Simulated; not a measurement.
# Sn: band gap under strain, part 2 of 2

Plane waves, PAW.

## 8. -4.4 % strain along x alone: PBE

The symmetry is I4_1/amd (No. 141, tetragonal); a = 4.645 Å, c = 6.278 Å in the conventional setting, 33.86 Å³ an atom. Sn has 4 Sn at 2.80 Å.

input.yaml

```yaml
crystal:
  lattice:
    - [0.0, 3.2844597788, 3.2844597788]
    - [3.1389582106, 0.0, 3.2844597788]
    - [3.1389582106, 3.2844597788, 0.0]
  atoms:
    - { symbol: Sn, position: [0.0, 0.0, 0.0] }
    - { symbol: Sn, position: [0.25, 0.25, 0.25] }
kpoints:
  mp_grid: { grid: [6, 6, 6] }
  band_path:
    path:
      - [0.0, 0.0, 0.0]
      - [0.5, 0.0, 0.5]
      - [0.625, 0.25, 0.625]
      - [0.375, 0.375, 0.75]
      - [0.5, 0.5, 0.5]
      - [0.5, 0.25, 0.75]
    npoints: 1
hamiltonian:
  xc: pbe
scf:
  occupations: { method: fermi_dirac, width: 0.02 }
  n_extra_bands: 4
output:
  forces: true
  stress: true
  eigenvalues: true
```

Output, cut to the lines that bear on the results:

```text
Warning: RAYON_NUM_THREADS=4 ignored (pool sized by the plan → 4); use --threads N
scf.n_extra_bands = 4 over 14 filled bands (N_el = 28.0): the run solves 18 bands
[...]
Pseudopotentials: kind: paw
Pseudopotential: Sn, paw, valence charge 14, recommended cutoff 420 eV (normal), Sn.paw
Functional definition: PBE
[...]
Crystal: 2 atoms, lattice volume = 67.724 Å³
Basis set: ecut = 420 eV, 1339 PW (Γ), exchange–correlation on 64×64×64 points (8 copies of the dense FFT grid, shifted against one another)
Bands: 18, of which v1, the nominal top of the filled ones, is band 14 counted from 1 (13 counted from 0)
Symmetry: 16 space group operations
Space group: I41/amd (ITA 141), of the structure as read, at distance tolerance 4.1e-5 Å
k-points: 30 of 216
[...]
SCF iter   1: F=—  HF=-12048.319476 eV  |F-HF|=—  |Δ(HF+E_count)|=         —  Δρ=6.80e-4  dr2=1.54e-4  ethr=1.77e-3  ⟨swp⟩=6.2  Hψ=2945  notcnv=0
[...]
SCF iter   6: F=-12048.318551 eV  HF=-12048.318551 eV  |F-HF|=3.86e-8  |Δ(HF+E_count)|=   2.86e-7  Δρ=8.58e-6  dr2=3.35e-8  ethr=3.57e-10  ⟨swp⟩=3.9  Hψ=2211  notcnv=0
[...]
NSCF: frozen V_eff on 6 k-points
SCF converged after 6 iterations
Free energy (F): -12048.318551 eV
[...]
E sigma→0 (E₀):  -12048.318197 eV
Entropy (-TS):   -0.000708 eV (-0.354 meV/atom)
Fermi energy:    7.924075 eV
[...]
--- Forces (eV/Å), atoms counted from 1 ---
  atom   1  Sn     0.00000000     0.00000000     0.00000000
  atom   2  Sn     0.00000000     0.00000000     0.00000000
[...]
--- Stress (GPa, compression-positive) ---
        4.576512       0.000000       0.000000
        0.000000       3.323040       0.000000
        0.000000       0.000000       3.323040
  P = ⅓ Tr σ = 3.7409 GPa (37.409 kbar)
--- Band table (eV; the first three rows and the last of 30) ---
  k-point 0: bands = ["-13.7636", "-13.7428", "-13.7428", "-13.6944", "-13.6843", "-13.3825", "-13.3825", "-13.3723", "-13.3569", "-13.3566", "-2.7105", "7.3651", "7.9394", "7.9394", "8.2292", "9.9937", "10.1800", "10.1800"]
[...]
```

Run time: 0.75 s. Hardware: 4 threads of an Arm CPU, shared host; peak memory 0.34 GiB.

PBE leaves no gap to speak of (-0.002 eV).

Band energies at the special points (eV, zero at the top of v, the last band that the electrons fill by count):

```
point    v−1      v     c   c+1
    Γ   0.00   0.00  0.29  2.05
    X  -2.39  -2.39  0.92  0.92
    U  -3.40  -2.03  1.21  3.55
    K  -3.40  -2.03  1.21  3.55
    L  -1.28  -0.96  0.00  3.14
    W  -3.06  -3.06  3.77  3.77
```

## 9. -4.4 % strain along x alone: r2SCAN

input.yaml, as its differences from that of step 8:

```diff
@@ -20,3 +20,3 @@
 hamiltonian:
-  xc: pbe
+  xc: r2scan
 scf:
```

Output, cut to the lines that bear on the results:

```text
Warning: RAYON_NUM_THREADS=4 ignored (pool sized by the plan → 4); use --threads N
scf.n_extra_bands = 4 over 14 filled bands (N_el = 28.0): the run solves 18 bands
[...]
Pseudopotentials: kind: paw
Pseudopotential: Sn, paw, valence charge 14, recommended cutoff 500 eV (meta_gga), Sn.paw
Functional definition: r2SCAN
[...]
Crystal: 2 atoms, lattice volume = 67.724 Å³
Basis set: ecut = 500 eV, 1743 PW (Γ), exchange–correlation on 144×144×144 points (64 copies of the dense FFT grid, shifted against one another)
Bands: 18, of which v1, the nominal top of the filled ones, is band 14 counted from 1 (13 counted from 0)
Symmetry: 16 space group operations
Space group: I41/amd (ITA 141), of the structure as read, at distance tolerance 4.1e-5 Å
k-points: 30 of 216
[...]
SCF iter   1: F=—  HF=-12077.209118 eV  |F-HF|=—  |Δ(HF+E_count)|=         —  Δρ=5.02e-3  dr2=6.87e-3  dr2_τ=5.54e-3  ethr=1.77e-3  ⟨swp⟩=6.2  Hψ=2958  notcnv=0
[...]
SCF iter   6: F=-12077.219031 eV  HF=-12077.219031 eV  |F-HF|=1.42e-10  |Δ(HF+E_count)|=   2.12e-8  Δρ=6.96e-7  dr2=1.66e-10  dr2_τ=6.63e-12  ethr=9.80e-11  ⟨swp⟩=3.3  Hψ=1994  notcnv=0
[...]
NSCF: frozen V_eff on 6 k-points
SCF converged after 6 iterations
Free energy (F): -12077.219031 eV
[...]
E sigma→0 (E₀):  -12077.219020 eV
Entropy (-TS):   -0.000022 eV (-0.011 meV/atom)
Fermi energy:    7.894674 eV
[...]
--- Forces (eV/Å), atoms counted from 1 ---
  atom   1  Sn     0.00000000     0.00000000    -0.00000000
  atom   2  Sn    -0.00000000     0.00000000     0.00000000
[...]
--- Stress (GPa, compression-positive) ---
        3.095075       0.000000       0.000000
        0.000000       1.659972      -0.000000
        0.000000      -0.000000       1.659972
  P = ⅓ Tr σ = 2.1383 GPa (21.383 kbar)
--- Band table (eV; the first three rows and the last of 30) ---
  k-point 0: bands = ["-14.6081", "-14.5872", "-14.5872", "-14.5338", "-14.5249", "-14.2077", "-14.2077", "-14.1906", "-14.1793", "-14.1723", "-3.3076", "7.5782", "7.7865", "7.7865", "8.0944", "9.9750", "10.1821", "10.1821"]
[...]
```

It took 1.9 s on 4 threads of an Arm CPU, shared host; peak memory 0.55 GiB.

r2SCAN gives an indirect gap of 0.23 eV, from Γ to L; the least direct gap is 0.31 eV.

Stress along x, y, z: 3.10, 1.66, 1.66 GPa (compression positive).

## 10. -4.4 % strain along x alone: HSE06

input.yaml, as its differences from that of step 9:

```diff
@@ -9,3 +9,3 @@
 kpoints:
-  mp_grid: { grid: [6, 6, 6] }
+  mp_grid: { grid: [4, 4, 4] }
   band_path:
@@ -20,3 +20,3 @@
 hamiltonian:
-  xc: r2scan
+  xc: hse06
 scf:
```

Output, cut to the lines that bear on the results:

```text
Warning: output.stress: scf.convergence.dr2_threshold = 1e-7 eV (the SCF's general default) is looser than the 2e-10 eV advised for a printed stress (1e-10 eV for each atom of the cell: 2). What an SCF threshold leaves in a stress goes as its square root, and in the free energy as the [...]
Warning: output.stress: scf.exx.energy_threshold = 1e-6 eV is looser than the 2e-8 eV advised for a stress under a hybrid functional (1e-8 eV for each atom of the cell: 2). Every SCF of the exchange loop can meet its threshold on dr2 while the loop round them stops early: no threshold on [...]
Warning: RAYON_NUM_THREADS=4 ignored (pool sized by the plan → 4); use --threads N
scf.n_extra_bands = 4 over 14 filled bands (N_el = 28.0): the run solves 18 bands
[...]
Pseudopotentials: kind: paw
Pseudopotential: Sn, paw, valence charge 14, recommended cutoff 420 eV (normal), Sn.paw
Functional definition: HSE06
[...]
Crystal: 2 atoms, lattice volume = 67.724 Å³
Basis set: ecut = 420 eV, 1339 PW (Γ), exchange–correlation on 64×64×64 points (8 copies of the dense FFT grid, shifted against one another)
[...]
hybrid outer 2: dexx = +4.572e-7 eV, tail = 1.37e-8 eV, Δε = 1.72e-3 eV (about 5.30e-5 eV left of the loop's levels)
NSCF: frozen V_eff on 6 k-points
hybrid SCF converged: 2 outer / 9 inner (+6 warm-up), last move |dexx| = 4.57e-7 eV, tail = 1.37e-8 eV
Stability not checked: this state was not tested for a lower state beside it, because the functional holds exact exchange (a hybrid, or Hartree-Fock), whose exchange loop this test does not read (fock_operator; see scf.lower_state_search)
Free energy (F): -12056.512891 eV
Frozen-core exchange: fock
[...]
E sigma→0 (E₀):  -12056.512888 eV
Entropy (-TS):   -0.000006 eV (-0.003 meV/atom)
Fermi energy:    7.867150 eV
[...]
--- Forces (eV/Å), atoms counted from 1 ---
  atom   1  Sn    -0.00000000     0.00000000     0.00000000
  atom   2  Sn     0.00000000     0.00000000    -0.00000000
[...]
--- Stress (GPa, compression-positive) ---
        3.237712       0.000000       0.000000
        0.000000       2.011451       0.000000
        0.000000      -0.000000       2.011451
  P = ⅓ Tr σ = 2.4202 GPa (24.202 kbar)
--- Band table (eV; the first three rows and the last of 13) ---
  k-point 0: bands = ["-16.1108", "-16.0940", "-16.0940", "-16.0382", "-16.0349", "-15.7220", "-15.7220", "-15.7049", "-15.6903", "-15.6819", "-4.0611", "7.6524", "7.6524", "7.7148", "8.0179", "10.2648", "10.4575", "10.4575"]
[...]
```

Run time: 15 s. Hardware: 4 threads of an Arm CPU, shared host; peak memory 0.79 GiB.

Gap with HSE06: 0.30 eV, direct (Γ).

## 11. What strain did

What follows sums up all 2 parts.

Least gap in eV (negative: overlap):

| state | PBE | r2SCAN | HSE06 |
| --- | --- | --- | --- |
| -3.2 % biaxial strain in x and y, free along z | -0.29 | -0.08 | 0.00 |
| -2.5 % strain along z alone | -0.07 | 0.16 | 0.23 |
| -4.4 % strain along x alone | 0.00 | 0.23 | 0.30 |

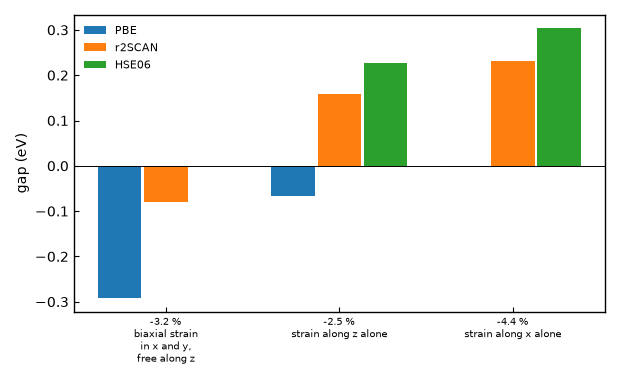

The gap in each state, by level of theory.

**Reading.** Under -2.5 % strain along z alone and under -4.4 % strain along x alone PBE gives no gap, or under 0.02 eV, while HSE06 has one. Spin-orbit coupling is left out of the table, though the cell holds Sn (Z = 50); in an element this heavy it can shift bands and gaps by tenths of an eV.
